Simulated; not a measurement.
## GeSb: single-point calculation

The run: single-point calculation of GeSb (slab, 4 atoms in the cell). Method and program: DFT PBE+D3(BJ), scalar-relativistic, plane waves, PAW, PAW set soft_1, no spin polarisation.

Figures and captions count atoms from 1; the log counts them from 0 in places.

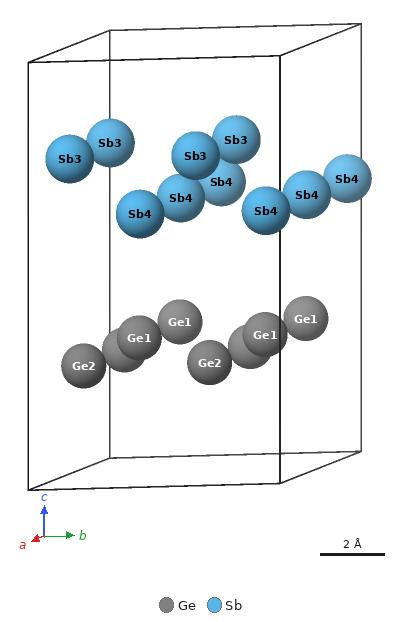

Figure 1. The structure as given in the input (spheres-only view of the 2 × 2 repeat of the cell, with the vacuum cut short, seen slightly off an axis; atoms are numbered from 1 in the order of the input).

Input:
```yaml
crystal:
  lattice:
    - [4.0457707171, 0.0, 0.0]
    - [-2.0228853586, 3.5037402189, 0.0]
    - [0.0, 0.0, 19.8341998218]
  atoms:
    - { symbol: Ge, position: [0.3333333333, 0.6666666667, 0.2613798924] }
    - { symbol: Ge, position: [0.6666666667, 0.3333333333, 0.2268808442] }
    - { symbol: Sb, position: [0.6666666667, 1.2222222222, 0.5588428029] }
    - { symbol: Sb, position: [1.0, 0.8888888889, 0.4756562452] }
basis:
  ecutwfc: 420
kpoints:
  mp_grid: { grid: [9, 9, 1] }
hamiltonian:
  xc: pbe
  pseudopotentials: { kind: paw, paw: { folder: soft_1 } }
  dispersion: d3bj
scf:
  occupations: { method: gaussian, width: 0.1 }
output:
  forces: true
  eigenvalues: true
  write_density: true
  write_potential: true
  elf: true
  volumetric_format: npy
efield:
  axis: 3
  dipole_correction: true
  ramp_width: 0.04
```

Run as:
```bash
dft run input.yaml --threads 1 --pin off --max-ram 3072MiB --backend cpu --events-out ev --progress --plain --runs-dir out
```

What the program printed:
```
Engine: dft, x86_64-unknown-linux-gnu
Pseudopotentials: kind: paw
Pseudopotential: Ge, paw, valence charge 14, recommended cutoff 420 eV (normal), [file]
Pseudopotential: Sb, paw, valence charge 15, recommended cutoff 420 eV (normal), [file]
Functional definition: PBE
  parameter kappa = 0.804
  parameter beta = 0.06672455060314922
  exchange = pbe_x(kappa = kappa, mu = beta*pi^2/3)
  correlation = pbe_c(beta = beta)
Crystal: 4 atoms, lattice volume = 281.156 Å³
Basis set: ecut = 420 eV, 5539 PW (Γ), exchange–correlation on 60×60×270 points (8 copies of the dense FFT grid, shifted against one another)
Bands: 35, of which v1, the nominal top of the filled ones, is band 29 counted from 1 (28 counted from 0)
Symmetry: 1 space group operations
Space group: P1 (ITA 1), of the structure as read, at distance tolerance 6.6e-5 Å
k-points: 41 of 81 (time reversal used)
Non-local potential: Ge, projectors of the file, l = 0: 2, l = 1: 2, l = 2: 3, l = 3: 1
Non-local potential: Sb, projectors of the file, l = 0: 2, l = 1: 2, l = 2: 2, l = 3: 1
PAW form: soft (Blöchl's): semilocal exchange-correlation on the pseudo side does not see the compensation charge
PAW one-centre angular grid: Ge, 590 points (default); XC on 64 Gauss nodes
PAW one-centre angular grid: Sb, 590 points (default); XC on 64 Gauss nodes
Initial wavefunctions: pseudopotential atomic-orbital guess
Functional: x = pbe(κ = 0.804, μ = 0.2195149727645171), c = pbe(β = 0.06672455060314922)
iter 1 solved again at ethr=1.39e-3 eV; its pass at ethr=3.10e-3 eV (dr2=8.04e-1 eV) is discarded
SCF iter   1: F=—  HF=-21559.122518 eV  |F-HF|=—  |Δ(HF+E_count)|=         —  Δρ=1.55e-2  dr2=8.08e-1  ethr=1.39e-3  p=0.000 e·Å  D=8.75e-7 V/Å  ΔV_dip=-0.00 eV  dr2_dipole=3.03e-2  V_vac-E_F(+/−)=5.45/5.45 eV  ⟨swp⟩=1.0  Hψ=8177  notcnv=0
efield: sawtooth ramp at fractional position 0.8729 (placed from the atoms, in the widest stretch of the axis that holds none; the zero of the levels goes with the place), width 0.0400; the density the first Hamiltonian is built on has a dipole p = 0.000 e·Å; the dipole correction subtracts the counter field D = 8.75e-7 V/Å, which shifts the + side's vacuum level by -0.00 eV against the − side's; the planar-averaged density in the ramp window peaks in size at 8.6e-7 e/Å³
preconditioner: auto → LDOS  [insulator: Δε(μ)=0.175 eV  Ē_g=7.706 eV  σ=0.100 eV  W_gap=0.78  n_scr=54 (ndim 8)  ℏωp=9.4 eV  f_vac=0.483  D(μ)=0.37/eV (n_scr^D=2)  ε∞_Penn≈2.5  β→1.0]
SCF iter   2: F=—  HF=-21558.990818 eV  |F-HF|=—  |Δ(HF+E_count)|=   1.32e-1  Δρ=3.38e-3  dr2=8.22e-2  ethr=1.39e-3  p=0.014 e·Å  D=9.24e-3 V/Å  ΔV_dip=-0.18 eV  dr2_dipole=7.38e-3  V_vac-E_F(+/−)=4.09/4.28 eV  ⟨swp⟩=4.0  Hψ=3139  notcnv=0  defer=23
SCF iter   3: F=—  HF=-21559.033932 eV  |F-HF|=—  |Δ(HF+E_count)|=   4.31e-2  Δρ=3.95e-3  dr2=5.22e-1  ethr=1.42e-4  p=-0.048 e·Å  D=-3.09e-2 V/Å  ΔV_dip=0.61 eV  dr2_dipole=1.23e-1  V_vac-E_F(+/−)=5.15/4.54 eV  ⟨swp⟩=3.0  Hψ=3029  notcnv=0  defer=50  recentre
SCF iter   4: F=—  HF=-21558.971221 eV  |F-HF|=—  |Δ(HF+E_count)|=   6.27e-2  Δρ=1.18e-3  dr2=1.55e-2  ethr=1.42e-4  p=0.009 e·Å  D=5.70e-3 V/Å  ΔV_dip=-0.11 eV  dr2_dipole=3.52e-3  V_vac-E_F(+/−)=4.35/4.46 eV  ⟨swp⟩=3.0  Hψ=2807  notcnv=0  defer=50
SCF iter   5: F=—  HF=-21558.969157 eV  |F-HF|=—  |Δ(HF+E_count)|=   2.06e-3  Δρ=2.55e-4  dr2=6.33e-4  ethr=2.67e-5  p=0.000 e·Å  D=2.23e-4 V/Å  ΔV_dip=-0.00 eV  dr2_dipole=9.44e-5  V_vac-E_F(+/−)=4.49/4.50 eV  ⟨swp⟩=1.1  Hψ=1758  notcnv=0  defer=46
SCF iter   6: F=—  HF=-21558.969087 eV  |F-HF|=—  |Δ(HF+E_count)|=   6.99e-5  Δρ=5.83e-5  dr2=8.51e-6  ethr=1.09e-6  p=-0.002 e·Å  D=-1.12e-3 V/Å  ΔV_dip=0.02 eV  dr2_dipole=4.50e-7  V_vac-E_F(+/−)=4.52/4.50 eV  ⟨swp⟩=2.0  Hψ=1704  notcnv=0  defer=46
SCF iter   7: F=—  HF=-21558.969105 eV  |F-HF|=—  |Δ(HF+E_count)|=   1.83e-5  Δρ=1.39e-5  dr2=1.18e-6  ethr=1.47e-8  p=-0.002 e·Å  D=-1.01e-3 V/Å  ΔV_dip=0.02 eV  dr2_dipole=4.94e-7  V_vac-E_F(+/−)=4.52/4.50 eV  ⟨swp⟩=2.0  Hψ=2577  notcnv=0  defer=46
SCF iter   8: F=—  HF=-21558.969106 eV  |F-HF|=—  |Δ(HF+E_count)|=   5.08e-7  Δρ=4.32e-6  dr2=2.54e-7  ethr=2.04e-9  p=-0.001 e·Å  D=-9.56e-4 V/Å  ΔV_dip=0.02 eV  dr2_dipole=8.02e-8  V_vac-E_F(+/−)=4.52/4.50 eV  ⟨swp⟩=2.0  Hψ=1619  notcnv=0  defer=46
SCF iter   9: F=-21558.969106 eV  HF=-21558.969106 eV  |F-HF|=4.49e-9  |Δ(HF+E_count)|=   2.73e-8  Δρ=1.07e-6  dr2=2.86e-9  ethr=1.72e-10  p=-0.001 e·Å  D=-9.21e-4 V/Å  ΔV_dip=0.02 eV  dr2_dipole=6.25e-11  V_vac-E_F(+/−)=4.52/4.50 eV  ⟨swp⟩=17.3  Hψ=10945  notcnv=0
SCF 1 converged in 9 iterations: F = -21558.969106 eV  dr2 = 2.86e-9
  greatest PAW one-centre occupation: 0.998 electrons in one spin orbital (limit 2), on the Ge atom at site 0 (counted from 0), in its partial waves of l = 2
```

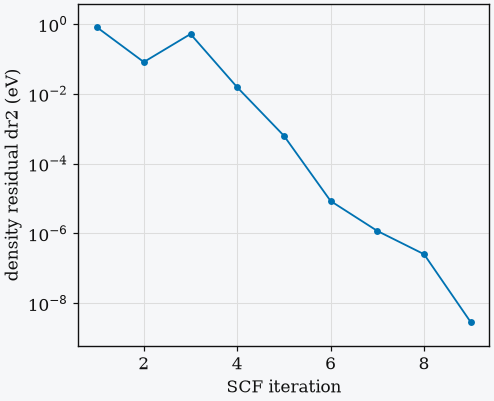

Figure 2. Convergence of the self-consistent field: density residual dr2 against the SCF iteration. The residual comes down, with one marked jump up, by a factor of about 6, at step 3.

```
WARN: The output density's exchange-correlation potential varies sharply where the density is thin. Do not read a vacuum level from v_tot or v_xc, or from such a field of the output density. On a cell that repeats whose density bears no net charge and no dipole along the vacuum's axis use v_es (v_loc + v_h of the components); under efield.dipole_correction with no amplitude use v_es + v_field, which holds any external_charges[].barrier, or the levels of the report's work_function block, which leave it out; under a non-zero efield.amplitude the vacuum is tilted and has no level; on a cell that repeats and bears such a dipole with no correction it is tilted too, and efield.dipole_correction with no amplitude gives each side of its ramp a level where efield: is served; in a cell that repeats whose density bears a net charge (total_charge, or a fill off its count) it is curved and has none; of a slab under crystal.periodic whose density bears no net charge use v_es, which has a level on each side, short of where the two are joined; of another it falls or rises all the way out and has none; of a slab beside external_charges read slab_vacuum_level instead, which it has where they leave it neutral. The grid or the basis barely resolves most such structure, and the values can differ between equally converged runs; as a rule a tighter scf.convergence.dr2_threshold does not remove it. Where the density itself ripples (under the LDA too) a higher basis.ecutwfc lessens it. The files hold the spikes' plane waves up to the density's cutoff. Files: v_tot_of_output_density and the like, and their columns of v_z.tsv (output.write_potential); v_xc_of_output_density and the like, and their columns of v_comp_z.tsv (output.write_potential_components). Measured: with its Gaussian average of σ = 0.25 Å subtracted twice, the exchange-correlation potential is over 0.1 eV at 1433 of the grid points where the equally averaged density (valence and model cores) is under 1e-3 e/Å³, and 0.750 eV at the most among them, at an averaged density of 1.3e-7 e/Å³. The input density's (outcome.potential() and, of a run that writes arrays, v_tot and v_xc) is over 0.1 eV, so measured, at 1 points of its own thin density, 0.111 eV at the most. See output.write_potential in the manual, Limitations
SCF converged after 9 iterations
Free energy (F): -21558.969106 eV
Harris-Foulkes:  -21558.969106 eV  (|F-HF|=4.49e-9)
Internal energy: -21558.966247 eV  (E = F + TS)
E sigma→0 (E₀):  -21558.967676 eV
Entropy (-TS):   -0.002859 eV (-0.715 meV/atom)
Fermi energy:    0.623882 eV
Dipole field:    D = -0.000930 V/Å  (p = -0.001444 e·Å, saw-weighted, corrected)
Work function:   Φ+ = 4.5215 eV   Φ− = 4.5031 eV
Levels:          The Fermi level and band energies are counted from a zero that moves with the ramp; work functions are not
--- Per-component energies (eV) ---
  E_band       = -1111.690297
  E_kinetic    = 507.304641
  E_local      = -27877.833189  (includes V_loc(G=0)·N_el)
  E_nonlocal   = 1211.411282
  E_hartree    = 13322.653406
  E_xc         = -338.674728
  E_vxc        = -308.149753  (∫ρ·V_xc dr)
  E_paw        = -13109.752921  (= ΣΔE_a)
  E_vpaw       = -1289.721361  (= ΣTr[D̂ρ^β])
  E_aug_tail   = 0.000301  (compensation charges beyond the density's cutoff)
  E_efield     = 0.000001  (sawtooth field / dipole correction)
  E_vefield    = -0.007979  (∫n·V_field dr)
  E_ewald      = 4726.865683
  E_disp       = -0.940723  (pairwise vdW)
  E_smearing   = -0.002859  (= −TS)
  E_closure    = -0.000000  (closes the sum)
  Σ components = -21558.969106   (vs F -21558.969106, Δ=0.00e0)
--- Forces (eV/Å), atoms counted from 1 ---
  atom   1  Ge     0.00315971    -0.00332530     0.09090677
  atom   2  Ge    -0.00198504     0.00025679     0.05300374
  atom   3  Sb    -0.00197011     0.00389484     0.06224889
  atom   4  Sb     0.00079545    -0.00082630    -0.20615418
  max |Σ_I F_I| component: 5.22e-6 eV/Å
--- Band table (eV; the first three rows and the last of 41) ---
  k-point 0: bands = ["-28.2265", "-28.2264", "-28.1471", "-28.1470", "-28.1052", "-28.0319", "-28.0318", "-27.9945", "-27.9461", "-27.9461", "-23.8518", "-23.8516", "-23.8046", "-23.8044", "-23.8034", "-23.7352", "-23.6248", "-23.6245", "-23.5896", "-23.5894", "-11.1132", "-10.5806", "-6.0538", "-2.8925", "-0.3821", "0.1898", "0.1902", "0.4892", "0.4893", "1.1475", "2.1628", "3.2777", "3.2850", "3.3053", "4.5131"]
  k-point 1: bands = ["-28.2255", "-28.2197", "-28.1463", "-28.1428", "-28.1031", "-28.0347", "-28.0322", "-27.9961", "-27.9541", "-27.9464", "-23.8580", "-23.8564", "-23.8164", "-23.7979", "-23.7875", "-23.7277", "-23.6378", "-23.6375", "-23.5814", "-23.5770", "-10.9749", "-10.4466", "-6.0336", "-3.0225", "-1.0408", "-0.6489", "-0.2686", "-0.0739", "0.1844", "2.3065", "2.5541", "3.1357", "3.5607", "3.6246", "4.4327"]
  k-point 2: bands = ["-28.2229", "-28.2006", "-28.1446", "-28.1309", "-28.0960", "-28.0432", "-28.0342", "-28.0010", "-27.9759", "-27.9474", "-23.8675", "-23.8641", "-23.8284", "-23.7857", "-23.7727", "-23.7083", "-23.6590", "-23.6572", "-23.5727", "-23.5580", "-10.5685", "-10.0507", "-6.0863", "-3.9329", "-2.0993", "-1.5051", "-0.5954", "-0.3854", "-0.2071", "1.8561", "2.5270", "3.1728", "3.9331", "4.0598", "5.0923"]
  k-point 40: bands = ["-28.2186", "-28.1592", "-28.1317", "-28.1068", "-28.0762", "-28.0690", "-28.0418", "-28.0310", "-28.0052", "-27.9502", "-23.8790", "-23.8659", "-23.8484", "-23.7750", "-23.7511", "-23.6905", "-23.6794", "-23.6647", "-23.5865", "-23.5262", "-9.4654", "-8.9565", "-6.9575", "-6.0696", "-2.7609", "-1.8140", "-1.6852", "-0.7961", "-0.5916", "1.7851", "2.2594", "3.2056", "3.2975", "3.7350", "5.7220"]
```

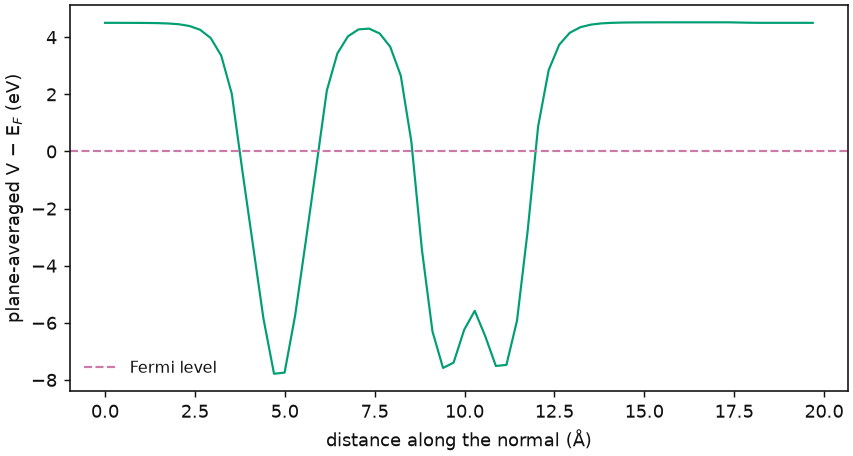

Figure 3. Plane average of the electrostatic potential energy of an electron across the cell, from the Fermi level. The vacuum level lies 4.52 eV above the Fermi level.

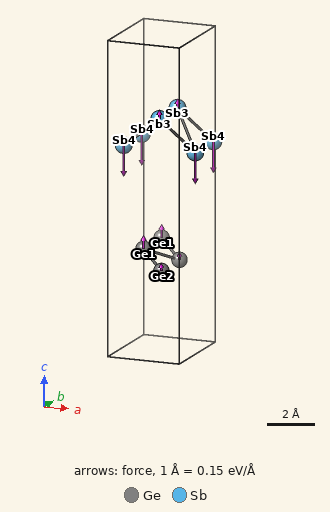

Figure 4. Forces on the atoms as pink arrows (ball-and-stick view of the 1 × 2 repeat of the cell, with the vacuum cut short, seen slightly off an axis; atoms are numbered from 1 in the order of the input). The largest act on Sb4 (0.21 eV/Å); Ge1 (0.09 eV/Å); Sb3 (0.06 eV/Å). The geometry is not a stationary point of this energy.

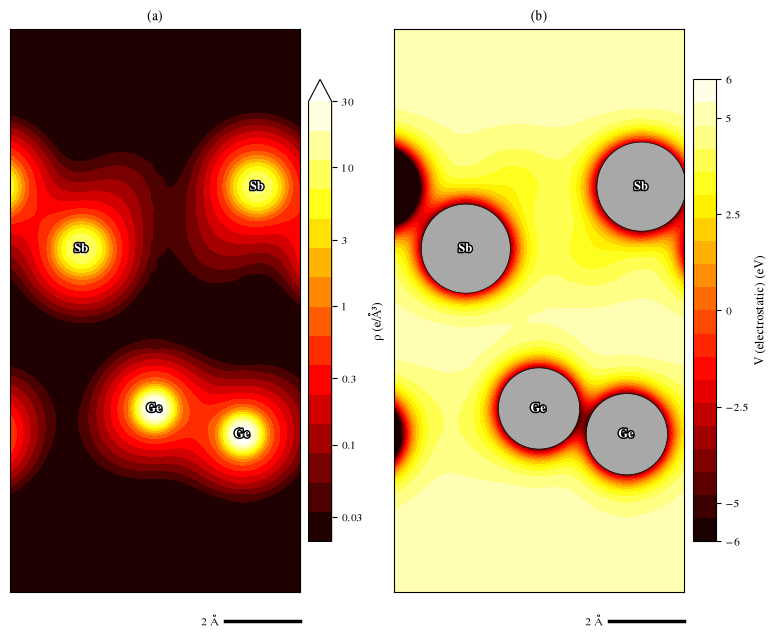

Figure 5. (a) valence pseudo-density; (b) electrostatic potential energy of an electron on the (110) plane of the calculation cell, a cut from vacuum to vacuum. Grey discs, where drawn, cover atomic cores. Ge–Ge (2.43 Å): ρ at the midpoint is about 0.51 e/Å³. The density dies away to nearly zero in the vacuum. Core electrons are frozen (PAW), so the fields are smoothed inside the atomic spheres.

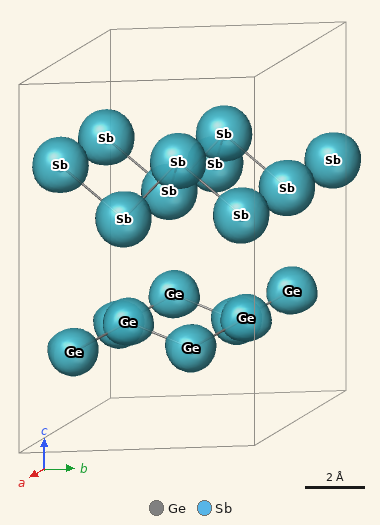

Figure 6. Isosurface of the valence electron density at 0.6 e/Å³ (cyan), seen slightly off an axis. Sticks mark near contacts. At this value the density breaks into separate islands; it holds about 70 % of the electrons treated as valence (semicore included). It is pinched off along the Ge–Ge (2.43 Å) and Sb–Sb (2.86 Å) contacts. On the grid the lowest density along these lines, outside the cores, is 0.51 e/Å³ (Ge–Ge, 2.43 Å) and 0.38 e/Å³ (Sb–Sb, 2.86 Å).

Key numbers:

- outcome: converged
- electrons treated: 58
- free energy: −21558.9691 eV
- work function, top face: 4.52 eV
- work function, bottom face: 4.50 eV
- Fermi energy: 0.624 eV
- gap on the k-point mesh: 0.05 eV
- work function (upper face): 4.52 eV
- largest force (length of the vector): 0.206 eV/Å
- hardware: 1 thread of Intel Xeon (Granite Rapids), 32 GiB of memory available, shared host
- wall time: 23 s
- peak memory: 0.66 GiB

Remarks:

The program warns: the exchange-correlation potential is rough where the density is thin.
